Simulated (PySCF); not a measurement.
C2H6CuNSi (Cu(CNMe)(SiH3))

The calculation's input:

```
{"job": {"kind": "uv", "xc": "wB97X-D", "basis": "def2-SVPD", "ip": false, "nstates": 15}, "charge": 0, "multiplicity": 1}
Cu     0.038582    -0.018984    -1.153093
C      0.039609    -0.019920     0.730840
N      0.023807    -0.014527     1.895767
C      0.001936    -0.006511     3.302189
H      0.275411     0.991450     3.673678
H      0.716995    -0.745611     3.690828
H     -1.006319    -0.258870     3.660779
Si     0.009318    -0.007007    -3.463267
H      1.317809     0.365972    -4.118446
H     -0.977583     0.955211    -4.080515
H     -0.341505    -1.326713    -4.107871
```

Command:

```sh
OMP_NUM_THREADS=1 python probes_run.py task.json out
```

Geometry: PBE0-D3(BJ)/def2-SVP.

These are results of wB97X-D/def2-SVPD, SCF density, gas phase in PySCF, not measurements.

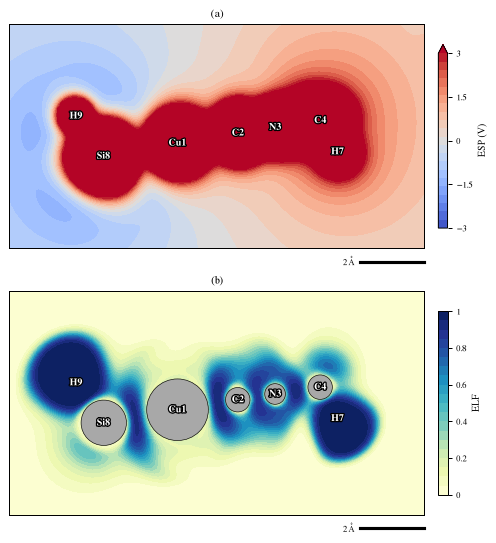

Figure 1. (a) molecular electrostatic potential; (b) electron localisation function on the plane of atoms Cu1, Si8 and H9. Grey discs cover the atomic cores in the ELF map.

**Interpret the plot.**

The section cuts through Cu, C, N, H and Si sites.
C–N (1.17 Å): the ELF peaks at about 0.85 between the atoms; a short, multiple covalent bond.
C–Cu (1.88 Å): the ELF peaks at about 0.95 in the valence shell of C, 0.6 Å from its nucleus, and is about 0.25 at the midpoint.
Cu–Si (2.31 Å): the ELF peaks at about 0.90 between the atoms.
C–H (1.10 Å): the ELF climbs to about 1 towards the hydrogen, as it does in any bond to H: an ordinary covalent bond to hydrogen.
Si–H (1.51 Å): the ELF climbs to about 1 towards the hydrogen.
In this plane, outside the dense part of the molecule, the potential is most negative (−1.4 V) near H9.

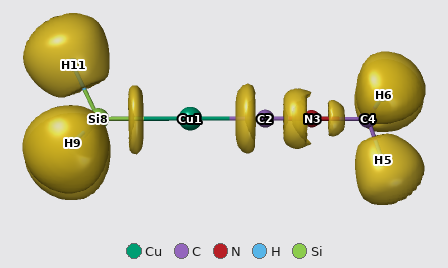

Figure 2. Isosurface of the ELF at 0.8 (yellow), seen from one side. Only the valence region is drawn (cores and ρ < 0.01 e/Å³ removed).

**Describe the localisation domains.**

The surface consists of one region between bonded Cu–Si atoms (shared pairs), two regions between bonded C–N atoms (shared pairs), six regions around hydrogen nuclei and one lobe of the valence shell of C pointing towards Cu (polar bonds).

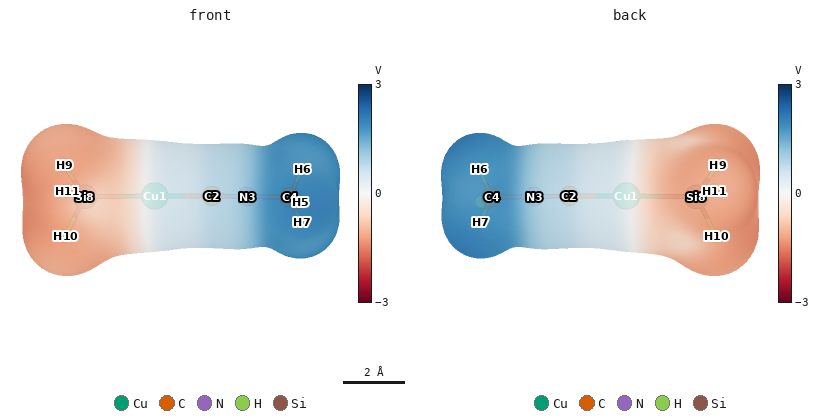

Figure 3. The electrostatic potential painted on the density surface at 0.002 e/bohr³, seen from the front and from behind; red is negative and blue positive.

**Where is the surface potential most negative and most positive?**

The most negative region (about −1.4 V) lies over H9, H10 and H11, the most positive (about +2.1 V) over C4, H5, H6 and H7.

**How polar is the molecule by this calculation?**

Its dipole moment is 10.56 D.

The TDDFT wB97X-D/def2-SVPD run behind this (11 atoms in its input) took 19 s (wall time) on one thread of AMD EPYC 9R45, with a peak memory of 0.87 GiB. The host was shared with other jobs, which can slow a run.
